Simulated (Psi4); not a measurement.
**MP3/def2-SVP run of C2H4Br2 (1,2-dibromoethane)**

What is the vertical ionisation energy of C2H4Br2 (1,2-dibromoethane) at MP3/def2-SVP? 

Program for the calculation: Psi4 1.11.

1 further run of the same task is left out (set aside as unsound or not needed).

### Step 1. The structure to begin with

The species is C2H4Br2 (8 atoms), meant as a singlet with charge 0. SMILES: `BrCCBr`. The coordinates come from a PBE0-D4/def2-TZVP relaxation. This is a higher conformer, about 8 kJ/mol above the lowest found by a separate search.

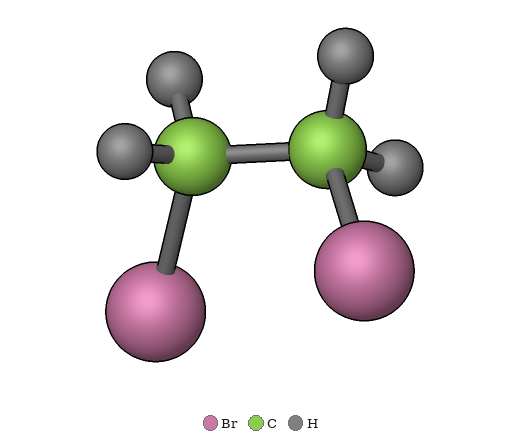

Viewed from a chosen angle; bromine pink, carbon green, hydrogen grey.

### Step 2. A single-point energy at MP3/def2-SVP

job.inp

```
memory 1600 mb

molecule {
  0 1
  Br
  C 1 1.938114
  C 2 1.500852 1 112.95336
  Br 3 1.938069 2 112.95135 1 -68.77717
  H 2 1.090503 3 109.62305 4 173.49117
  H 2 1.087757 5 109.57881 3 123.34472
  H 3 1.08768 2 112.04264 6 171.99443
  H 3 1.090445 7 109.57701 2 -121.90892
  units angstrom
  symmetry c1
}

set puream true
set e_convergence 1e-09
set d_convergence 1e-08
set scf_type pk
set num_frozen_docc 20
set mp_type conv

energy_value = energy('mp3/def2-SVP')
print_variables()
```

Started as:

```
$ psi4 job.inp job.out -n 1
```

job.out:

```text
Psi4 1.11 release

   => Loading Basis Set <=

    Name: DEF2-SVP
    Role: ORBITAL
    Keyword: BASIS

         ---------------------------------------------------------
                                   SCF
                              RHF Reference
                        1 Threads,   1525 MiB Core
         ---------------------------------------------------------

  ==> Geometry <==

    Molecular point group: c1
    Full point group: C1

    Geometry (in Angstrom), charge = 0, multiplicity = 1:

       Center              X                  Y                   Z               Mass
    ------------   -----------------  -----------------  -----------------  -----------------
         BR           0.701227732293     1.090538025839    -1.287314002641    78.918337600000
         C            0.701227732293     1.090538025839     0.650799997359    12.000000000000
         C            0.701227732293    -0.291480433032     1.236104794233    12.000000000000
         BR          -0.962381313766    -1.239332517750     0.935950140551    78.918337600000
         H            1.610412845423     1.614166623382     0.948108448143     1.007825032230
         H           -0.168525956225     1.665321492628     0.961231597980     1.007825032230
         H            1.491414425699    -0.911537002991     0.818752877962     1.007825032230
         H            0.817688005875    -0.230751933528     2.318610845972     1.007825032230

  Running in c1 symmetry.

  Rotational constants: A =      0.25510  B =      0.03124  C =      0.02864 [cm^-1]
  Rotational constants: A =   7647.66659  B =    936.43434  C =    858.58474 [MHz]
  Nuclear repulsion =  454.333000506372798

  Charge       = 0
  Multiplicity = 1
  Electrons    = 86
  Nalpha       = 43
  Nbeta        = 43

  ==> Algorithm <==

  SCF Algorithm Type is PK.
  DIIS enabled.
  MOM disabled.
  Fractional occupation disabled.
  Guess Type is SAD.
  Energy threshold   = 1.00e-09
  Density threshold  = 1.00e-08
  Integral threshold = 1.00e-12

  ==> Primary Basis <==

  Basis Set: DEF2-SVP
    Blend: DEF2-SVP
    Number of shells: 48
    Number of basis functions: 112
    Number of Cartesian functions: 120
    Spherical Harmonics?: true
    Max angular momentum: 2

  ==> Integral Setup <==

  Using in-core PK algorithm.
   Calculation information:
      Number of atoms:                   8
      Number of AO shells:              48
      Number of primitives:            104
      Number of atomic orbitals:       120
      Number of basis functions:       112

      Integral cutoff                 1.00e-12
      Number of threads:                 1

  Performing in-core PK
  Using 40049912 doubles for integral storage.
  We computed 573357 shell quartets total.
  Whereas there are 692076 unique shell quartets.

  ==> DiskJK: Disk-Based J/K Matrices <==

    J tasked:                  Yes
    K tasked:                  Yes
    wK tasked:                  No
    Memory [MiB]:             1144
    Schwarz Cutoff:          1E-12

  Minimum eigenvalue in the overlap matrix is 3.3282886000E-03.
  Reciprocal condition number of the overlap matrix is 6.0069479919E-04.
    Using symmetric orthogonalization.

  ==> Pre-Iterations <==

  SCF Guess: Superposition of Atomic Densities via on-the-fly atomic UHF (no occupation information).

   -------------------------
    Irrep   Nso     Nmo
   -------------------------
     A        112     112
   -------------------------
    Total     112     112
   -------------------------

  ==> Iterations <==

                        Total Energy        Delta E     RMS |[F,P]|

   @RHF iter SAD: -5218.54402978635153   -5.21854e+03   0.00000e+00
   @RHF iter   1: -5221.83039428494340   -3.28636e+00   1.31527e-02 ADIIS/DIIS
   @RHF iter   2: -5222.11995231605124   -2.89558e-01   6.78242e-03 ADIIS/DIIS
   @RHF iter   3: -5222.20453051986533   -8.45782e-02   4.05634e-04 ADIIS/DIIS
   @RHF iter   4: -5222.20566570972369   -1.13519e-03   1.57832e-04 ADIIS/DIIS
   @RHF iter   5: -5222.20587897545829   -2.13266e-04   2.99874e-05 DIIS
   @RHF iter   6: -5222.20588983074867   -1.08553e-05   6.40814e-06 DIIS
   @RHF iter   7: -5222.20589053330968   -7.02561e-07   2.08485e-06 DIIS
   @RHF iter   8: -5222.20589061236569   -7.90560e-08   5.10968e-07 DIIS
   @RHF iter   9: -5222.20589061755800   -5.19231e-09   9.71838e-08 DIIS
   @RHF iter  10: -5222.20589061771989   -1.61890e-10   2.11413e-08 DIIS
   @RHF iter  11: -5222.20589061772444   -4.54747e-12   7.29986e-09 DIIS
  Energy and wave function converged.

  ==> Post-Iterations <==

    Orbital Energies [Eh]
    ---------------------

    Doubly Occupied:

       1A   -489.965369     2A   -489.965357     3A    -65.134048
       4A    -65.134044     5A    -58.506082     6A    -58.506074
       7A    -58.504470     8A    -58.504463     9A    -58.504443
      10A    -58.504430    11A    -11.311931    12A    -11.311313
      13A     -9.825732    14A     -9.825729    15A     -7.442465
      16A     -7.442463    17A     -7.433424    18A     -7.433424
      19A     -7.433222    20A     -7.433221    21A     -3.185022
      22A     -3.185019    23A     -3.181033    24A     -3.181032
      25A     -3.180845    26A     -3.180843    27A     -3.170946
      28A     -3.170945    29A     -3.170943    30A     -3.170942
      31A     -1.122512    32A     -1.031580    33A     -0.943352
      34A     -0.828264    35A     -0.662649    36A     -0.646029
      37A     -0.594735    38A     -0.510273    39A     -0.492461
      40A     -0.414079    41A     -0.411049    42A     -0.404183
      43A     -0.395253

    Virtual:

      44A      0.133358    45A      0.171814    46A      0.184746
      47A      0.215259    48A      0.236702    49A      0.243366
      50A      0.337071    51A      0.474971    52A      0.518361
      53A      0.541323    54A      0.585405    55A      0.594942
      56A      0.601279    57A      0.635167    58A      0.702653
      59A      0.728222    60A      0.736477    61A      0.747958
      62A      0.773800    63A      0.785520    64A      0.797288
      65A      0.810438    66A      0.815584    67A      0.819398
      68A      0.862493    69A      0.865698    70A      0.886994
      71A      0.901714    72A      0.916470    73A      0.923397
      74A      0.951317    75A      1.001671    76A      1.056719
      77A      1.146998    78A      1.223765    79A      1.287651
      80A      1.315733    81A      1.459039    82A      1.488645
      83A      1.732941    84A      1.803639    85A      1.959703
      86A      1.980071    87A      2.049814    88A      2.086781
      89A      2.111492    90A      2.136575    91A      2.197800
      92A      2.255513    93A      2.365021    94A      2.510078
      95A      2.600313    96A      2.678565    97A      2.764096
      98A      2.881708    99A      3.128791   100A      3.151282
     101A      3.261688   102A      3.316149   103A      3.912165
     104A      3.914802   105A      3.917386   106A      3.948627
     107A      3.991595   108A      4.007277   109A      4.050791
     110A      4.079727   111A      4.221475   112A      4.278193

    Final Occupation by Irrep:
              A
    DOCC [    43 ]
    NA   [    43 ]
    NB   [    43 ]

  @RHF Final Energy: -5222.20589061772444

   => Energetics <=

    Nuclear Repulsion Energy =            454.3330005063727981
    One-Electron Energy =               -8176.3663937244928093
    Two-Electron Energy =                2499.8275026003957464
    Total Energy =                      -5222.2058906177244353

Computation Completed

Properties will be evaluated at   0.000000,   0.000000,   0.000000 [a0]

Properties computed using the SCF density matrix

 Multipole Moments:

 ------------------------------------------------------------------------------------
     Multipole            Electronic (a.u.)      Nuclear  (a.u.)        Total (a.u.)
 ------------------------------------------------------------------------------------

 L = 1.  Multiply by 2.5417464519 to convert [e a0] to [Debye]
 Dipole X            :         -5.0814595            5.7170768            0.6356173
 Dipole Y            :         -2.8952622            3.2573918            0.3621296
 Dipole Z            :         -6.8367581            7.6919362            0.8551781
 Magnitude           :                                                    1.1253785

 ------------------------------------------------------------------------------------

	total time  =          2 seconds =       0.03 minutes
 MINTS: Wrapper to libmints.

   Calculation information:
      Number of threads:                 1
      Number of atoms:                   8
      Number of AO shells:              48
      Number of SO shells:              48
      Number of primitives:            104
      Number of atomic orbitals:       120
      Number of basis functions:       112

      Number of irreps:                  1
      Integral cutoff                 1.00e-12
      Number of functions per irrep: [ 112 ]

 OEINTS: Overlap, kinetic, potential, dipole, and quadrupole integrals
         stored in file 35.

      Computing two-electron integrals...done
      Computed 14170145 non-zero two-electron integrals.
        Stored in file 33.

  Module OCC Options:
  ----------------------------------------------------------------------------
  ACTIVE                        => (empty)
  BASIS_RELATIVISTIC            => (empty)
  BENCH                         => (empty)
  CACHELEVEL                    => (empty)
  CCL_ENERGY                    => (empty)
  CC_MAXITER                    => (empty)
  CC_TYPE                       => (empty)
  CEPA_OS_SCALE                 => (empty)
  CEPA_SOS_SCALE                => (empty)
  CEPA_SS_SCALE                 => (empty)
  CEPA_TYPE                     => (empty)
  CI_TYPE                       => (empty)
  CUBEPROP_BASIS_FUNCTIONS      => (empty)
  CUBEPROP_FILEPATH             => (empty)
  CUBEPROP_ISOCONTOUR_THRESHOLD => (empty)
  CUBEPROP_ORBITALS             => (empty)
  CUBEPROP_TASKS                => (empty)
  CUBIC_BASIS_TOLERANCE         => (empty)
  CUBIC_BLOCK_MAX_POINTS        => (empty)
  CUBIC_GRID_OVERAGE            => (empty)
  CUBIC_GRID_SPACING            => (empty)
  CUTOFF                        => (empty)
  DDX                           => (empty)
  DEBUG                         => (empty)
  DERTYPE                       => (empty)
  DF_BASIS_CC                   => (empty)
  DIE_IF_NOT_CONVERGED          => (empty)
  DIIS_MAX_VECS                 => (empty)
  DIIS_MIN_VECS                 => (empty)
  DKH_ORDER                     => (empty)
  DOCC                          => (empty)
  DO_DIIS                       => (empty)
  DO_LEVEL_SHIFT                => (empty)
  DO_SCS                        => (empty)
  DO_SOS                        => (empty)
  E3_SCALE                      => (empty)
  EA_POLES                      => (empty)
  EKT_EA                        => (empty)
  EKT_IP                        => (empty)
  EP_EA_POLES                   => (empty)
  EP_IP_POLES                   => (empty)
  EP_MAXITER                    => (empty)
  EXTERNAL_POTENTIAL_SYMMETRY   => (empty)
  E_CONVERGENCE                 => 1e-09           !
  FREEZE_CORE                   => (empty)
  FREEZE_CORE_POLICY            => (empty)
  FROZEN_DOCC                   => (empty)
  FROZEN_UOCC                   => (empty)
  INTEGRAL_PACKAGE              => (empty)
  IP_POLES                      => (empty)
  LEVEL_SHIFT                   => (empty)
  LITERAL_CFOUR                 => (empty)
  LS_THC_BASIS_TOLERANCE        => (empty)
  LS_THC_DF                     => (empty)
  LS_THC_PRUNING_SCHEME         => (empty)
  LS_THC_RADIAL_POINTS          => (empty)
  LS_THC_SPHERICAL_POINTS       => (empty)
  LS_THC_S_EPSILON              => (empty)
  LS_THC_WEIGHTS_TOLERANCE      => (empty)
  MAT_NUM_COLUMN_PRINT          => (empty)
  MAX_MOGRAD_CONVERGENCE        => (empty)
  MAX_RADIAL_MOMENT             => (empty)
  MBIS_D_CONVERGENCE            => (empty)
  MBIS_MAXITER                  => (empty)
  MBIS_PRUNING_SCHEME           => (empty)
  MBIS_RADIAL_POINTS            => (empty)
  MBIS_SPHERICAL_POINTS         => (empty)
  MOGRAD_DAMPING                => (empty)
  MOLDEN_WITH_VIRTUAL           => (empty)
  MO_MAXITER                    => (empty)
  MO_READ                       => (empty)
  MO_STEP_MAX                   => (empty)
  MO_WRITE                      => (empty)
  MP2_OS_SCALE                  => (empty)
  MP2_SOS_SCALE                 => (empty)
  MP2_SOS_SCALE2                => (empty)
  MP2_SS_SCALE                  => (empty)
  MP2_TYPE                      => (empty)
  MP_TYPE                       => CONV            !
  NAT_ORBS                      => (empty)
  NUM_FROZEN_DOCC               => 20              !
  NUM_FROZEN_UOCC               => (empty)
  NUM_GPUS                      => (empty)
  OCC_ORBS_PRINT                => (empty)
  OEPROP                        => (empty)
  OPT_METHOD                    => (empty)
  ORBITAL_OPTIMIZER_PACKAGE     => (empty)
  ORB_OPT                       => FALSE           !
  ORB_RESP_SOLVER               => (empty)
  ORTH_TYPE                     => (empty)
  OS_SCALE                      => (empty)
  PARENT_SYMMETRY               => (empty)
  PCG_BETA_TYPE                 => (empty)
  PCG_CONVERGENCE               => (empty)
  PCG_MAXITER                   => (empty)
  PCM                           => (empty)
  PE                            => (empty)
  PRINT                         => (empty)
  PRINT_NOONS                   => (empty)
  PROPERTIES                    => (empty)
  PROPERTIES_ORIGIN             => (empty)
  PUREAM                        => TRUE            !
  QC_MODULE                     => (empty)
  RAS1                          => (empty)
  RAS2                          => (empty)
  RAS3                          => (empty)
  RAS4                          => (empty)
  RELATIVISTIC                  => (empty)
  RELAXED                       => (empty)
  REMP_A                        => (empty)
  RESTRICTED_DOCC               => (empty)
  RESTRICTED_UOCC               => (empty)
  RMS_MOGRAD_CONVERGENCE        => (empty)
  R_CONVERGENCE                 => (empty)
  SCF_TYPE                      => PK              !
  SCREENING                     => (empty)
  SCS_TYPE                      => (empty)
  SOCC                          => (empty)
  SOS_TYPE                      => (empty)
  SPIN_SCALE_TYPE               => NONE            !
  SS_SCALE                      => (empty)
  SYMMETRIZE                    => (empty)
  TPDM_ABCD_TYPE                => (empty)
  WFN                           => (empty)
  WFN_TYPE                      => OMP3            !
  WRITER_FILE_LABEL             => (empty)
  ZORA_BASIS_TOLERANCE          => (empty)
  ZORA_NR_DEBUG                 => (empty)
  ZORA_PRUNING_SCHEME           => (empty)
  ZORA_RADIAL_POINTS            => (empty)
  ZORA_SPHERICAL_POINTS         => (empty)

 ==============================================================================
 ==============================================================================
 ==============================================================================

                             MP3

 ==============================================================================
 ==============================================================================
 ==============================================================================

	MO spaces per irreps...

	IRREP   FC    OCC   VIR  FV
	==============================
	   A    20    23    69    0
	==============================

	Computing MP2 energy using SCF MOs (Canonical MP2)...
	==============================================================================
	Nuclear Repulsion Energy (a.u.)    :   454.33300050637280
	SCF Energy (a.u.)                  : -5222.20589061772444
	REF Energy (a.u.)                  : -5222.20589061772444
	Alpha-Alpha Contribution (a.u.)    :    -0.10761708794382
	Alpha-Beta Contribution (a.u.)     :    -0.53262389549596
	Beta-Beta Contribution (a.u.)      :    -0.10761708794382
	Scaled_SS Correlation Energy (a.u.):    -0.07174472529588
	Scaled_OS Correlation Energy (a.u.):    -0.63914867459515
	SCS-MP2 Total Energy (a.u.)        : -5222.91678401761510
	SOS-MP2 Total Energy (a.u.)        : -5222.89830168186927
	SCSN-MP2 Total Energy (a.u.)       : -5222.58470276728622
	SCS-MP2-VDW Total Energy (a.u.)    : -5222.99526629190314
	SOS-PI-MP2 Total Energy (a.u.)     : -5222.95156407141894
	MP2 Correlation Energy (a.u.)      :    -0.74785807138360
	MP2 Total Energy (a.u.)            : -5222.95374868910767
	==============================================================================

	Computing MP3 energy using SCF MOs (Canonical MP3)...
	==============================================================================
	Nuclear Repulsion Energy (a.u.)    :   454.33300050637280
	SCF Energy (a.u.)                  : -5222.20589061772444
	REF Energy (a.u.)                  : -5222.20589061772444
	Alpha-Alpha Contribution (a.u.)    :    -0.10026159842029
	Alpha-Beta Contribution (a.u.)     :    -0.56464107681936
	Beta-Beta Contribution (a.u.)      :    -0.10026159842029
	MP2.5 Correlation Energy (a.u.)    :    -0.75651117252164
	MP2.5 Total Energy (a.u.)          : -5222.96240179024608
	SCS-MP3 Total Energy (a.u.)        : -5222.92111056818430
	3rd Order Energy (a.u.)            :    -0.01730620227681
	MP3 Correlation Energy (a.u.)      :    -0.76516427365993
	MP3 Total Energy (a.u.)            : -5222.97105489138448
	==============================================================================

	total time  =          6 seconds =       0.10 minutes

  Variable Map:
  ----------------------------------------------------------------------------
  "CURRENT CORRELATION ENERGY"             =>      -0.765164273660
  "CURRENT ENERGY"                         =>   -5222.971054891384
  "CURRENT REFERENCE ENERGY"               =>   -5222.205890617724
  "DD SOLVATION ENERGY"                    =>       0.000000000000
  "HF KINETIC ENERGY"                      =>    5221.858974455568
  "HF POTENTIAL ENERGY"                    =>  -10444.064865073293
  "HF TOTAL ENERGY"                        =>   -5222.205890617724
  "HF VIRIAL RATIO"                        =>       2.000066435376
  "MP2 CORRELATION ENERGY"                 =>      -0.747858071383
  "MP2 DOUBLES ENERGY"                     =>      -0.747858071384
  "MP2 OPPOSITE-SPIN CORRELATION ENERGY"   =>      -0.532623895496
  "MP2 SAME-SPIN CORRELATION ENERGY"       =>      -0.215234175888
  "MP2 SINGLES ENERGY"                     =>       0.000000000000
  "MP2 TOTAL ENERGY"                       =>   -5222.953748689108
  "MP2.5 CORRELATION ENERGY"               =>      -0.756511172522
  "MP2.5 DOUBLES ENERGY"                   =>      -0.756511172522
  "MP2.5 OPPOSITE-SPIN CORRELATION ENERGY" =>      -0.548632486158
  "MP2.5 SAME-SPIN CORRELATION ENERGY"     =>      -0.207878686364
  "MP2.5 SINGLES ENERGY"                   =>       0.000000000000
  "MP2.5 TOTAL ENERGY"                     =>   -5222.962401790246
  "MP3 CORRELATION ENERGY"                 =>      -0.765164273660
  "MP3 DOUBLES ENERGY"                     =>      -0.765164273660
  "MP3 OPPOSITE-SPIN CORRELATION ENERGY"   =>      -0.564641076819
  "MP3 SAME-SPIN CORRELATION ENERGY"       =>      -0.200523196841
  "MP3 SINGLES ENERGY"                     =>       0.000000000000
  "MP3 TOTAL ENERGY"                       =>   -5222.971054891384
  "NUCLEAR REPULSION ENERGY"               =>     454.333000506373
  "ONE-ELECTRON ENERGY"                    =>   -8176.366393724493
  "PCM POLARIZATION ENERGY"                =>       0.000000000000
  "PE ENERGY"                              =>       0.000000000000
  "SCF ITERATION ENERGY"                   =>   -5222.205890617724
  "SCF ITERATIONS"                         =>      11.000000000000
  "SCF TOTAL ENERGY"                       =>   -5222.205890617724
  "SCS(N)-MP2 CORRELATION ENERGY"          =>      -0.378812149562
  "SCS(N)-MP2 TOTAL ENERGY"                =>   -5222.584702767286
  "SCS-MP2 CORRELATION ENERGY"             =>      -0.710893399891
  "SCS-MP2 TOTAL ENERGY"                   =>   -5222.916784017615
  "SCS-MP2-VDW CORRELATION ENERGY"         =>      -0.789375674179
  "SCS-MP2-VDW TOTAL ENERGY"               =>   -5222.995266291903
  "SCS-MP3 CORRELATION ENERGY"             =>      -0.715219950460
  "SCS-MP3 TOTAL ENERGY"                   =>   -5222.921110568184
  "SOS-MP2 CORRELATION ENERGY"             =>      -0.692411064145
  "SOS-MP2 TOTAL ENERGY"                   =>   -5222.898301681869
  "SOS-PI-MP2 CORRELATION ENERGY"          =>      -0.745673453695
  "SOS-PI-MP2 TOTAL ENERGY"                =>   -5222.951564071419
  "TWO-ELECTRON ENERGY"                    =>    2499.827502600396

  Array Variable Map:
  ----------------------------------------------------------------------------
  "CURRENT DIPOLE"                         =>       0.635617320582 ... 0.855178145910 1 by 3
  "SCF DIPOLE"                             =>       0.635617320582 ... 0.855178145910 1 by 3
  "SCF TOTAL ENERGIES"                     =>   -5218.544029786352 ... -5222.205890617724 1 by 12

    Psi4 run time: 0:00:10.62
```

Run time: 12 s. Hardware: 1 thread of Intel Xeon 6975P-C (Granite Rapids), shared host; peak memory 1 GiB.

(Part 1 of 2 ends here.)
